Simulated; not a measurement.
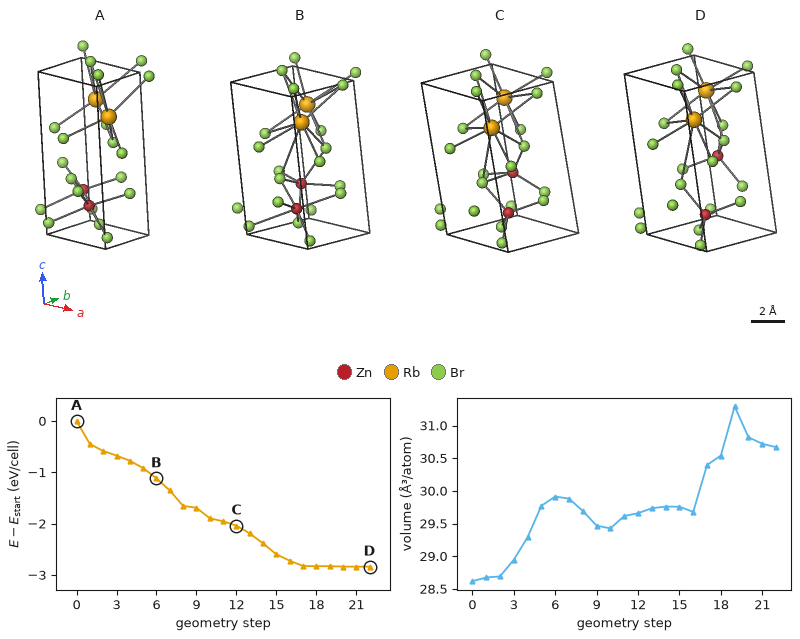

Frames of a relaxation of a crystal of RbZnBr3 (built on the BiSbTe3-160 type type), marked on the history of the run. A ball-and-stick model of the cell of the calculation, reduced to other axes, seen slightly off an axis. Lengths and directions refer to the drawn axes.

Case: shaken.

Computed with DFT, PBEsol, plane waves, PAW.

The input:
```yaml
crystal:
  lattice:
    - [3.7146396418, 2.3108448216, 20.3940081209]
    - [-2.168255733, 1.1487832921, 10.2598144707]
    - [-0.1612176015, -2.3236137013, 10.2306452048]
  atoms:
    - { symbol: Zn, position: [0.3154857183, 0.5352726228, 0.6041443835] }
    - { symbol: Rb, position: [0.2105271776, 0.4138702556, 0.3682144215] }
    - { symbol: Br, position: [0.4895490194, 0.9821534757, 0.9722451806] }
    - { symbol: Br, position: [0.4187853254, 0.7906255389, 0.7848726778] }
    - { symbol: Br, position: [0.1098257106, 0.227759762, 0.2176739422] }
    - { symbol: Zn, position: [0.780690954, 0.6288933616, 0.598653701] }
    - { symbol: Rb, position: [0.6992713217, 0.3505600156, 0.467647566] }
    - { symbol: Br, position: [0.9704828709, 1.0121431157, 0.976541947] }
    - { symbol: Br, position: [0.8951971775, 0.8102838086, 0.791711904] }
    - { symbol: Br, position: [0.6306448963, 0.1775295413, 0.232948309] }
kpoints:
  mp_grid: { grid: [4, 6, 6] }
hamiltonian:
  xc: pbesol
scf:
  occupations: { method: fermi_dirac, width: 0.05 }
relax:
  f_tol: 0.01
  cell: {}
  max_steps: 120
```

Launched with:
```bash
dft run input.yaml --threads 2 --pin off --max-ram 2211MiB --backend cpu --events-out ev --progress --plain --runs-dir out
```

### What happens along the run?

The run was cut off at its time limit before the relaxation converged, so the last structure is only a point on the way. The atom that moves furthest relative to the cell is Zn1 (2.29 Å along [3 1 2]). By element the largest moves are Zn 2.29 Å, Br 0.99 Å, Rb 0.84 Å. The drawn cell changes as follows: a 4.011 → 3.924 Å (−2.2 %), b 6.978 → 8.461 Å (+21.2 %), c 10.492 → 10.333 Å (−1.5 %), α 97.9° → 97.3°, β 100.2° → 110.5°, γ 90.1° → 72.8°; the volume changes by +7.2 %. Near-neighbour distances that change, for instance: Zn1–Br3 2.919 → 6.024 Å, Zn1–Br3 (another image) 2.659 → 4.849 Å, Zn1–Br9 4.544 → 2.398 Å, Rb2–Br3 5.484 → 3.564 Å. New bonds form, among them: Br4–Rb7 (5.24 → 3.56 Å), Rb2–Br3 (5.48 → 3.56 Å), Zn1–Br4 (4.30 → 2.41 Å), Zn1–Br9 (4.54 → 2.40 Å). Bonds break, among them: Br5–Zn6 (2.78 → 4.56 Å), Zn1–Br10 (2.55 → 4.27 Å), Zn1–Br3 (2.66 → 4.85 Å), Zn1–Br3 (2.92 → 6.02 Å). Bond angles that change, for instance: Br8–Zn6–Br10 176.4° → 121.7°, Br3–Rb2–Br8 68.3° → 122.8°, Rb2–Br3–Rb7 63.6° → 108.8°. The space group stays P1 (No. 1). After 22 geometry steps the energy has fallen by 2.838 eV per cell of the calculation. Largest force component: 1.2 eV/Å at the start, 0.012 eV/Å at the end. The pressure goes from 1.47 to 0.00 GPa. From step 0 to 6: Zn1 moves most (0.81 Å), volume +4.5 %, energy −1.117 eV per cell of the calculation. From step 6 to 12: Zn6 moves most (0.98 Å), volume −0.9 %, energy −0.920 eV per cell of the calculation. From step 12 to 22: Zn1 moves most (1.05 Å), volume +3.4 %, energy −0.801 eV per cell of the calculation.

| step | E − E(0), meV/atom | largest force component, eV/Å | pressure, GPa | volume, Å³/atom |
| --- | --- | --- | --- | --- |
| 0 | 0.00 | 1.2283 | 1.47 | 28.618 |
| 1 | -44.73 | 0.3858 | 0.08 | 28.675 |
| 2 | -58.44 | 0.3048 | 0.27 | 28.691 |
| 3 | -67.20 | 0.2817 | 0.24 | 28.945 |
| 4 | -77.43 | 0.2894 | 0.28 | 29.291 |
| 5 | -91.63 | 0.3422 | -0.05 | 29.772 |
| 6 | -111.75 | 0.2593 | 0.01 | 29.914 |
| 7 | -135.35 | 0.3833 | 0.08 | 29.882 |
| 8 | -165.38 | 0.2911 | 0.06 | 29.695 |
| 9 | -169.02 | 0.9912 | 0.70 | 29.468 |
| 10 | -189.41 | 0.3470 | 0.25 | 29.427 |
| 11 | -195.48 | 0.2894 | -0.06 | 29.615 |
| 12 | -203.71 | 0.3311 | -0.23 | 29.659 |
| 13 | -219.02 | 0.4393 | -0.24 | 29.735 |
| 14 | -238.45 | 0.5684 | -0.33 | 29.760 |
| 15 | -259.88 | 0.5600 | -0.34 | 29.759 |
| 16 | -272.13 | 0.4179 | 0.17 | 29.679 |
| 17 | -282.57 | 0.0819 | 0.02 | 30.397 |
| 18 | -282.85 | 0.1086 | -0.03 | 30.541 |
| 19 | -282.81 | 0.0563 | -0.12 | 31.292 |
| 20 | -283.67 | 0.0185 | 0.00 | 30.821 |
| 21 | -283.76 | 0.0119 | 0.00 | 30.721 |
| 22 | -283.81 | 0.0116 | 0.00 | 30.669 |

Timing: the PBEsol relaxation behind this (10 atoms in its input) was stopped at its time limit after 25 min of wall time on 2 threads of Arm Neoverse V1, with a peak memory of 1.3 GiB. The host was shared with other jobs. The program was a development build.
